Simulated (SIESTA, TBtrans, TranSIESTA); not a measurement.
# furandithiolate between two C chains: electron transport, part 3 of 5

Aim: the current through furandithiolate between two C chains as the bias grows, with the potential solved under bias. The current runs along the third cell vector; the first and last atoms are layers of the leads.

SIESTA 5.4.2, TranSIESTA 5.4.2 and TBtrans 5.4.2; PBEsol, numerical atomic orbitals (DZP), PseudoDojo norm-conserving files converted to PSML; Green functions with half-infinite leads (the session's first sound run).

So far, conductance (G₀): step 4 (T(E) at 0 V, case first run) 0.526. Also open channels of the lead: step 4 2.00.

### 5. Self-consistent junction under bias, bias 0.25 V

This step: PBEsol, numerical atomic orbitals (DZP), PseudoDojo norm-conserving files converted to PSML; open system by non-equilibrium Green functions (TranSIESTA 5.4.2).

The lower lead's level is set to +0.125 eV and the upper one's to -0.125 eV. The run starts from the density of the voltage before, since a large jump in bias often fails to converge.

File DEV.fdf:

```
SystemLabel DEV
NumberOfAtoms 25
NumberOfSpecies 4
%block ChemicalSpeciesLabel
  1 6 C
  2 16 S
  3 1 H
  4 8 O
%endblock ChemicalSpeciesLabel
LatticeConstant 1.0 Ang
%block LatticeVectors
  13.037247 0.000000 0.000000
  0.000000 9.000000 0.000000
  0.000000 0.000000 27.796685
%endblock LatticeVectors
AtomicCoordinatesFormat Ang
%block AtomicCoordinatesAndAtomicSpecies
  6.518624 4.500000 0.640000 1
  6.518624 4.500000 1.920000 1
  6.518624 4.500000 3.200000 1
  6.518624 4.500000 4.480000 1
  6.518624 4.500000 5.760000 1
  6.518624 4.500000 7.040000 1
  6.518624 4.500000 8.320000 1
  6.518624 4.500000 9.600000 1
  7.288869 4.500009 11.171376 2
  7.599806 4.500010 12.880809 1
  9.787247 4.500012 13.067274 3
  8.812696 4.500010 13.535436 1
  6.589421 4.500006 13.794983 4
  8.523318 4.499999 14.922528 1
  7.148519 4.500000 15.039180 1
  9.235031 4.499993 15.735956 3
  6.174122 4.500002 16.480929 2
  6.518624 4.500000 18.196685 1
  6.518624 4.500000 19.476685 1
  6.518624 4.500000 20.756685 1
  6.518624 4.500000 22.036685 1
  6.518624 4.500000 23.316685 1
  6.518624 4.500000 24.596685 1
  6.518624 4.500000 25.876685 1
  6.518624 4.500000 27.156685 1
%endblock AtomicCoordinatesAndAtomicSpecies
XC.Functional GGA
XC.Authors PBEsol
PAO.BasisSize DZP
PAO.EnergyShift 0.01 Ry
PAO.SplitNorm 0.15
Mesh.Cutoff 300 Ry
ElectronicTemperature 300 K
Spin non-polarized
MaxSCFIterations 120
SCF.MustConverge true
SCF.DM.Tolerance 0.002
SCF.H.Tolerance 0.03 eV
TS.SCF.DM.Tolerance 0.0001
TS.SCF.H.Tolerance 3.675e-04 Ry
SCF.Mixer.Method Pulay
SCF.Mixer.Weight 0.1
SCF.Mixer.History 4
WriteMullikenPop 1
%block kgrid.MonkhorstPack
  1 0 0 0.0
  0 1 0 0.0
  0 0 6 0.0
%endblock kgrid.MonkhorstPack
%block TS.Elecs
  Left
  Right
%endblock TS.Elecs
%block TS.Elec.Left
  HS ELEC.TSHS
  DM-init bulk
  chemical-potential Left
  semi-inf-direction -A3
  electrode-position 1
  bulk true
  Eta 0.0001 eV
  Out-of-core true
  tbt.Out-of-core false
%endblock TS.Elec.Left
%block TS.Elec.Right
  HS ELEC.TSHS
  DM-init bulk
  chemical-potential Right
  semi-inf-direction +A3
  electrode-position end -1
  bulk true
  Eta 0.0001 eV
  Out-of-core true
  tbt.Out-of-core false
%endblock TS.Elec.Right
%block TS.ChemPots
  Left
  Right
%endblock TS.ChemPots
%block TS.ChemPot.Left
  mu V/2
  contour.eq
    begin
      C-Left
      T-Left
    end
%endblock TS.ChemPot.Left
%block TS.Contour.C-Left
  part circle
  from -40.0 eV + V/2 to -10 kT + V/2
  points 25
  method g-legendre
%endblock TS.Contour.C-Left
%block TS.Contour.T-Left
  part tail
  from prev to inf
  points 10
  method g-fermi
%endblock TS.Contour.T-Left
%block TS.ChemPot.Right
  mu -V/2
  contour.eq
    begin
      C-Right
      T-Right
    end
%endblock TS.ChemPot.Right
%block TS.Contour.C-Right
  part circle
  from -40.0 eV - V/2 to -10 kT - V/2
  points 25
  method g-legendre
%endblock TS.Contour.C-Right
%block TS.Contour.T-Right
  part tail
  from prev to inf
  points 10
  method g-fermi
%endblock TS.Contour.T-Right
TS.Elecs.Neglect.Principal true
TS.Contours.Eq.Pole 2.5 eV
%block TS.Contours.nEq
  neq
%endblock TS.Contours.nEq
%block TS.Contour.nEq.neq
  part line
  from -|V|/2 - 5 kT to |V|/2 + 5 kT
  delta 0.02 eV
  method mid-rule
%endblock TS.Contour.nEq.neq
SaveElectrostaticPotential true
DM.UseSaveDM true
SolutionMethod transiesta
TS.Voltage 0.25 eV
TS.SCF.dQ.Converge false
TS.Contours.nEq.Eta 0.005 eV
```

Run with:

```bash
OMP_NUM_THREADS=1 mpirun -n 4 siesta DEV.fdf > main.scf0.25.out
```

Log:

```text
[set-up: chosen lines alone; mixer, timer, moment and ruler lines and repeats of a warning are left out throughout]
                           *  WELCOME TO SIESTA  *
reinit: Reading from file DEV.fdf
reinit: System Label: DEV
# WARNING: This information might be incomplete!
siesta: System type = chain
initatomlists: Number of atoms, orbitals, and projectors:     25   309   219
redata: Spin configuration                          = none
redata: Mesh Cutoff                                 =   300.0000 Ry
redata: Max. number of SCF Iter                     =      120
Total number of electrons:   100.000000
siesta: k-grid: Number of k-points = 4
ts: Voltage                                         =    0.2500 Volts
ts: Electronic temperature                          =  300.000000 K
ts: Solution method                                 =    BTD
ts:           >> Electrodes <<
ts: >> Left
ts:   Semi-infinite direction for electrode         = negative wrt. E3
ts:   Chemical shift                                =    0.125000 eV
ts:   Electronic temperature                        =  300.000000 K
ts:   Bulk H, S in electrode region                 =    T
ts: >> Right
ts:   Semi-infinite direction for electrode         = positive wrt. E3
ts:   Chemical shift                                =   -0.125000 eV
ts:   Electronic temperature                        =  300.000000 K
ts:   Bulk H, S in electrode region                 =    T
ts:            >> Residual contour <<
ts:    Number of poles                              =   16
ts:    Number of poles                              =   16
ts:          >> Equilibrium contour <<
ts:         >> non-Equilibrium contour <<
 Left principal cell is perfect!
 Right principal cell is perfect!
Attempting to read DM, EDM from TSDE file... Succeeded...
                     *  WELCOME TO TRANSIESTA  *
InitMesh: MESH = 144 x 96 x 300 = 4147200
InitMesh: Mesh cutoff (required, used) =   300.000   314.456 Ry
[...]
transiesta: Charge distribution, target =    100.00000
Total charge                  [Q]  :     99.92706
Device                        [D]  :     50.29915
Left                          [E1] :    22.36292
Left                 / device [C1] :     1.62324
Right                         [E2] :    22.36292
Right                / device [C2] :     1.64175
Other                         [O]  :      1.63708
Excess charge                [dQ]  : -7.29410E-02
ts-q:         D        E1        C1        E2        C2         dQ
ts-q:    50.346    22.363     1.649    22.363     1.586 -0.559E-01
[...]
iscf     Eharris(eV)        E_KS(eV)     FreeEng(eV)     dDmax    Ef(eV) dHmax(eV)
ts-scf:    1    -5531.522807    -5532.646551    -5532.646551  0.127948 -4.781960  2.509424
ts-q:    50.028    22.363     1.367    22.363     1.686 -0.556E+00
ts-scf:    2    -5513.109020    -5525.597048    -5525.597048  0.475637 -4.781960  8.426195
ts-q:    50.535    22.363     1.641    22.363     1.669  0.209E+00
ts-scf:    3    -5545.426592    -5537.216805    -5537.216805  0.441571 -4.781960  1.731002
ts-q:    50.353    22.363     1.631    22.363     1.648 -0.527E-02
ts-scf:    4    -5531.568207    -5534.451746    -5534.451746  0.106328 -4.781960  0.539617
ts-q:    50.335    22.363     1.626    22.363     1.645 -0.306E-01
ts-scf:    5    -5533.496359    -5533.977281    -5533.977281  0.016897 -4.781960  0.304864
ts-q:    50.299    22.363     1.622    22.363     1.642 -0.736E-01
ts-scf:    6    -5532.838942    -5533.414318    -5533.414318  0.014781 -4.781960  0.034013
ts-q:    50.300    22.363     1.622    22.363     1.642 -0.729E-01
ts-scf:    7    -5533.410511    -5533.412273    -5533.412273  0.001507 -4.781960  0.025054
ts-q:    50.300    22.363     1.622    22.363     1.642 -0.727E-01
ts-scf:    8    -5533.398907    -5533.405605    -5533.405605  0.000454 -4.781960  0.018858
ts-q:    50.301    22.363     1.622    22.363     1.642 -0.719E-01
ts-scf:    9    -5533.433307    -5533.419343    -5533.419343  0.000817 -4.781960  0.011030
ts-q:    50.299    22.363     1.622    22.363     1.642 -0.743E-01
ts-scf:   10    -5533.344938    -5533.382406    -5533.382406  0.000912 -4.781960  0.009961
ts-q:    50.301    22.363     1.622    22.363     1.642 -0.721E-01
ts-scf:   11    -5533.441674    -5533.411827    -5533.411827  0.000891 -4.781960  0.008935
ts-q:    50.300    22.363     1.622    22.363     1.642 -0.724E-01
ts-scf:   12    -5533.406840    -5533.409364    -5533.409364  0.000130 -4.781960  0.005099
ts-q:    50.300    22.363     1.622    22.363     1.642 -0.727E-01
ts-scf:   13    -5533.399255    -5533.404329    -5533.404329  0.000212 -4.781960  0.004290
ts-q:    50.300    22.363     1.622    22.363     1.642 -0.728E-01
ts-scf:   14    -5533.403475    -5533.403924    -5533.403924  0.000109 -4.781960  0.002640
ts-q:    50.300    22.363     1.622    22.363     1.642 -0.729E-01
ts-scf:   15    -5533.404291    -5533.404105    -5533.404105  0.000100 -4.781960  0.001701
SCF Convergence by DM+H criterion
max |DM_out - DM_in|         :     0.0000995657
max |H_out - H_in|      (eV) :     0.0017011038
     Q(TS) - Q(dev)          :    -0.0728786728
SCF cycle converged after 15 iterations
[...]
siesta: E_KS(eV) =            -4310.0085
[...]
Max    3.568491    constrained
[...]
Max    3.568491    constrained
[...]
transiesta: Charge distribution, target =    100.00000
Total charge                  [Q]  :     99.92712
Device                        [D]  :     50.29999
Left                          [E1] :    22.36292
Left                 / device [C1] :     1.62194
Right                         [E2] :    22.36292
Right                / device [C2] :     1.64226
Other                         [O]  :      1.63708
Excess charge                [dQ]  : -7.28787E-02
[...]
siesta: Final energy (eV):
siesta:  Band Struct. =   -1328.255230
siesta:       Kinetic =    2728.407213
siesta:       Hartree =    6885.405916
siesta:         Edftu =       0.000000
siesta:       Eso     =       0.000000
siesta:    Ext. field =       0.000000
siesta:         Exch. =   -1302.073895
siesta:         Corr. =    -131.234956
siesta:     Bulk bias =       0.000000
siesta:   Exch.-corr. =   -1433.308851
siesta:  Ion-electron =  -16273.919768
siesta:       Ion-ion =    3783.407025
siesta:       Ekinion =       0.000000
siesta: D3 dispersion =       0.000000
siesta:         Total =   -4310.008465
ts:         E-dN  =      -2.768087
ts:     Band Stru =    -732.221863
ts:       Kinetic =    1440.941627
ts:      Ion-elec =  -16209.849822
ts:         Total =   -5533.404105
siesta:         Fermi =      -4.781960
siesta: Atomic forces (eV/Ang):
siesta:      1    0.000015    0.000000   -0.230868
siesta:      2    0.000020    0.000000   -0.006774
siesta:      3    0.000139    0.000000    0.008418
siesta:      4    0.000125   -0.000000   -0.024457
siesta:      5    0.008877    0.000000   -0.071187
siesta:      6   -0.134964   -0.000000   -0.883589
siesta:      7   -0.030200   -0.000001    3.122584
siesta:      8   -0.052914   -0.000012    2.691867
siesta:      9    2.048577    0.000047   -3.568491
siesta:     10   -2.556016   -0.000018    0.674102
siesta:     11    0.866040    0.000001   -0.473921
siesta:     12    0.797053   -0.000031    0.076559
siesta:     13   -1.606897    0.000000    0.897022
siesta:     14    0.286027    0.000023   -0.688935
siesta:     15    1.942112   -0.000013    0.795920
siesta:     16    0.665237    0.000001    0.772104
siesta:     17   -3.113095    0.000000    2.564657
siesta:     18    0.724529    0.000004   -3.500543
siesta:     19    0.180479   -0.000001   -3.355287
siesta:     20   -0.017715   -0.000000    1.315491
siesta:     21   -0.002701   -0.000000    0.097430
siesta:     22    0.000114   -0.000000    0.023910
siesta:     23   -0.000032    0.000000   -0.010365
siesta:     24    0.000034   -0.000000   -0.035120
siesta:     25    0.000024   -0.000000   -0.260772
siesta: ----------------------------------------
siesta:    Tot    0.004866    0.000000   -0.070246
[...]
WARNING: BASIS_ENTHALPY and BASIS_HARRIS_ENTHALPY files are deprecated. They will be removed in future releases.
[...]
Mulliken Atomic Populations:
Atom #   charge [q] valence [e]  Species
     1    -0.000000    4.000000  C
     2    -0.000000    4.000000  C
     3    -0.000000    4.000000  C
     4    -0.000244    4.000244  C
     5    -0.006651    4.006651  C
     6     0.014463    3.985537  C
     7    -0.064433    4.064433  C
     8    -0.047765    4.047765  C
     9     0.114500    5.885500  S
    10    -0.059040    4.059040  C
    11    -0.227125    1.227125  H
    12     0.198658    3.801342  C
    13     0.193834    5.806166  O
    14     0.200745    3.799255  C
    15    -0.057743    4.057743  C
    16    -0.230338    1.230338  H
    17     0.160217    5.839783  S
    18    -0.051171    4.051171  C
    19    -0.062436    4.062436  C
    20     0.002825    3.997175  C
    21    -0.005283    4.005283  C
    22    -0.000135    4.000135  C
    23    -0.000000    4.000000  C
    24     0.000000    4.000000  C
    25     0.000000    4.000000  C
--------------------
 Total     0.072879
[...]
dhscf: Vacuum level (max, mean) =    0.053740   -0.248604 eV
[...]
Job completed
Job completed
```

Wall time 19 s (4 MPI ranks of Arm Neoverse V1, shared host); peak memory 1.3 GiB.

Numbers from this step:

```
excess charge of the open region : -0.0729 e
```

Electrostatic, mean over the points within 1.5 Å of the atoms' projections. The potential energy less that at 0 V, bias 0.25 V by z:

```
z (Å)  potential energy less that at 0 V, bias 0.25 V (eV)
    0                                                0.125
    2                                                0.116
    4                                                0.108
    6                                                0.105
    8                                               0.0976
   10                                               0.0700
   12                                               0.0398
   14                                             -0.00151
   16                                              -0.0443
   18                                              -0.0757
   20                                              -0.0997
   22                                               -0.105
   24                                               -0.109
   26                                               -0.118
```

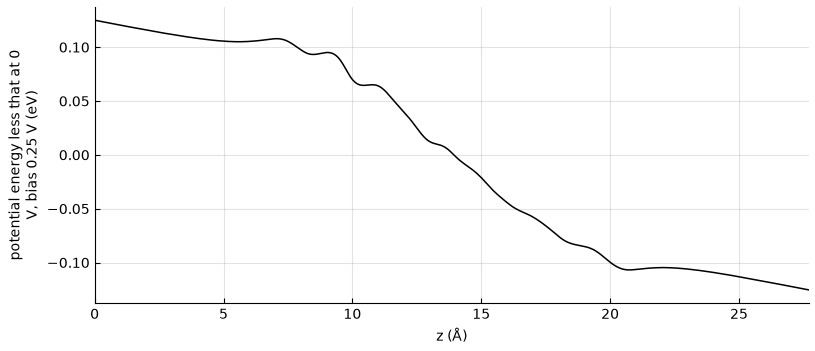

Potential energy less that at 0 V, bias 0.25 V against z.

The open region is not held to a fixed charge; it ends 0.073 electron under neutrality, which can shift levels.

### 6. Transmission and current under bias, bias 0.25 V

This step: PBEsol, numerical atomic orbitals (DZP), PseudoDojo norm-conserving files converted to PSML; open system by non-equilibrium Green functions (TBtrans 5.4.2).

The transmission is formed anew from the Hamiltonian under bias, and the current is its integral weighted by the difference of the leads' Fermi functions.

File TBT.fdf:

```
TS.Voltage 0.25 eV
%block TBT.k
  1 0 0 0.0
  0 1 0 0.0
  0 0 1 0.0
%endblock TBT.k
%block TBT.Contour.line
  from -2.0125 eV to 2.0125 eV
  delta 0.025 eV
  method mid-rule
%endblock TBT.Contour.line
TBT.T.Bulk true
TBT.DOS.Gf true
TBT.T.Eig 3
TBT.Elecs.Eta 0.0001 eV
TBT.DOS.A true
TBT.Current.Orb true
%include DEV.fdf
```

Run with:

```bash
OMP_NUM_THREADS=1 mpirun -n 4 tbtrans TBT.fdf > main.tbt0.25.out
```

Log:

```text
[set-up: chosen lines alone; mixer, timer, moment and ruler lines and repeats of a warning are left out throughout]
                           *  WELCOME TO TBtrans  *
reinit: Reading from file TBT.fdf
reinit: System Label: DEV
tbt: Number of transport k-points = 1
tbt: Electronic temperature (reference)             =  300.0000 K
tbt: Voltage                                        =    0.2500 Volts
tbt:           >> Electrodes <<
tbt: >> Left
tbt:   Chemical shift                               =    0.125000 eV
tbt:   Electronic temperature                       =  300.000000 K
tbt:   Electrode self-energy imaginary Eta          =  0.1000E-03 eV
tbt: >> Right
tbt:   Chemical shift                               =   -0.125000 eV
tbt:   Electronic temperature                       =  300.000000 K
tbt:   Electrode self-energy imaginary Eta          =  0.1000E-03 eV
ts:              >> TBtrans contour <<
 Left principal cell is perfect!
 Right principal cell is perfect!
Region (13): [A]-device
  [ 7 -- 19 ]
  [ 1 -- 6 ]
  [ 7 -- 10 ]
  [ 20 -- 25 ]
Region (3): [TRI] device region
tbt: [memory] sum of electrode and sparse: 1.775 MB
tbt: Estimated file size of DEV.TBT.nc: 11.126 MB
[...]
Currents (ensure entire Fermi function window):
Left -> Right, V [V] / I [A]: 0.250000     V / 0.460108E-05 A
Left -> Right, V [V] / P [W]: 0.250000     V / -.569920E-06 W
```

The job ended after 3.1 s (4 MPI ranks; peak memory 0.19 GiB).

Numbers from this step:

```yaml
transmission_at_the_fermi_level: 0.4361
current: 9.20e-6 A, both spins
```

One spin; bias 0.25 V. Table of transmission by energy, zero at the mean Fermi level:

```
energy (eV)  transmission
     -2.000         0.890
     -1.800         0.895
     -1.600         0.920
     -1.400         0.958
     -1.200         0.990
     -1.125         0.994
     -1.000         0.985
     -0.800         0.918
     -0.600         0.793
     -0.400         0.646
     -0.200         0.515
      0.000         0.436
      0.100         0.676
      0.200         0.301
      0.400         0.262
      0.600         0.237
      0.800         0.231
      1.000         0.255
      1.200         0.348
      1.400         0.621
      1.500         0.753
      1.600         0.658
      1.800         0.335
      2.000         0.233
```

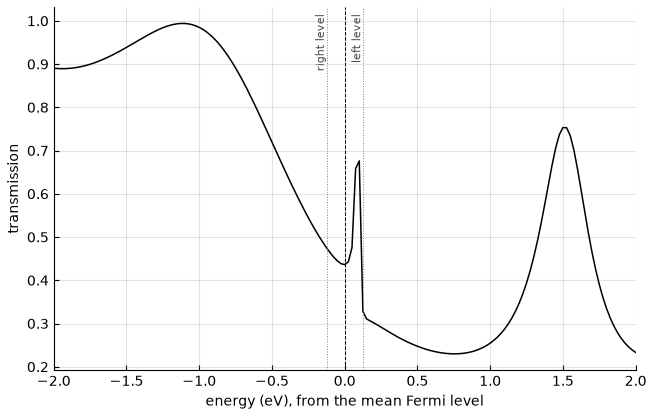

Transmission, plotted against energy.

The current is 9.20 μA for both spins, so I/V is 0.475 G0. TBtrans prints one spin, half of that. By hand: Landauer's sum over the window from -0.125 to 0.125 eV: T at five even points is 0.475, 0.449, 0.436, 0.567, 0.328, Simpson's rule gives a mean of 0.478, and I ≈ 77.48 µS × 0.478 × 0.25 V = 9.26 μA, with sharp Fermi edges.

### 7. Self-consistent junction under bias, bias 0.5 V

This step: PBEsol, numerical atomic orbitals (DZP), PseudoDojo norm-conserving files converted to PSML; open system by non-equilibrium Green functions (TranSIESTA 5.4.2).

The bias moves on to 0.5 V from the last converged density.

Edit DEV.fdf of step 5 so:

```diff
@@ -150,3 +150,3 @@
 SolutionMethod transiesta
-TS.Voltage 0.25 eV
+TS.Voltage 0.5 eV
 TS.SCF.dQ.Converge false
```

Run with:

```bash
OMP_NUM_THREADS=1 mpirun -n 4 siesta DEV.fdf > main.scf0.5.out
```

Log:

```text
[...]
initatomlists: Number of atoms, orbitals, and projectors:     25   309   219
siesta: k-grid: Number of k-points = 4
ts: Voltage                                         =    0.5000 Volts
Attempting to read DM, EDM from TSDE file... Succeeded...
InitMesh: MESH = 144 x 96 x 300 = 4147200
[...]
iscf     Eharris(eV)        E_KS(eV)     FreeEng(eV)     dDmax    Ef(eV) dHmax(eV)
[...]
ts-scf:   12    -5533.358310    -5533.364573    -5533.364573  0.000439 -4.781960  0.004818
ts-q:    50.303    22.363     1.621    22.363     1.643 -0.704E-01
[...]
ts-q:    50.303    22.363     1.621    22.363     1.643 -0.700E-01
ts-scf:   15    -5533.368167    -5533.368314    -5533.368314  0.000062 -4.781960  0.001593
[...]
SCF Convergence by DM+H criterion
max |DM_out - DM_in|         :     0.0000623235
max |H_out - H_in|      (eV) :     0.0015934186
     Q(TS) - Q(dev)          :    -0.0699617890
SCF cycle converged after 15 iterations
Total charge                  [Q]  :     99.93004
Excess charge                [dQ]  : -6.99618E-02
siesta:         Total =   -4309.972674
siesta:         Fermi =      -4.781960
dhscf: Vacuum level (max, mean) =    0.178659   -0.242653 eV
Job completed
```

It took 19 s on 4 MPI ranks; peak memory 1.3 GiB.

Electrostatic, mean over the points within 1.5 Å of the atoms' projections. Table of potential energy less that at 0 V, bias 0.5 V by z:

```
z (Å)  potential energy less that at 0 V, bias 0.5 V (eV)
  0.0                                               0.250
  2.5                                               0.228
  5.0                                               0.213
  7.5                                               0.213
 10.0                                               0.168
 12.5                                              0.0929
 15.0                                             -0.0245
 17.5                                              -0.121
 20.0                                              -0.198
 22.5                                              -0.210
 25.0                                              -0.226
 27.5                                              -0.249
```

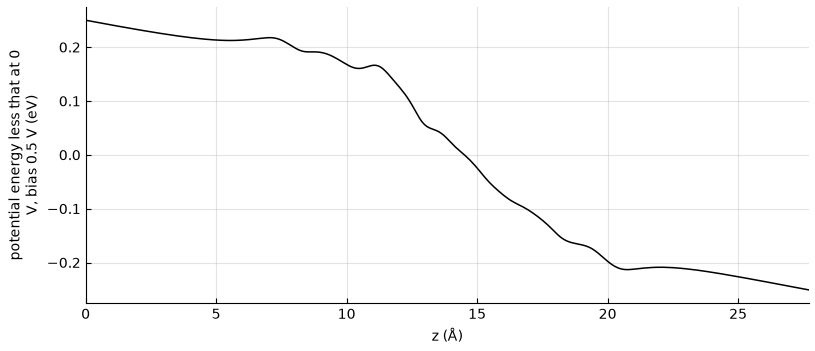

Potential energy less that at 0 V, bias 0.5 V against z.

The open region is not held to a fixed charge; it ends 0.07 electron under neutrality, which can shift levels.

(Part 3 of 5 ends here.)

[Logs are printed without paths, hosts, clocks, repeated set-up lines and the standing remarks that a program may print on its own settings, such as how far it seeks lower states.]

[Hosts, paths, dates, database ids (printed as entryN), source tags and the programs' standing remarks are cut or masked in the printed files.]

[The hand estimate by Mott's formula is printed only where it lies within 25 % of the full integral.]
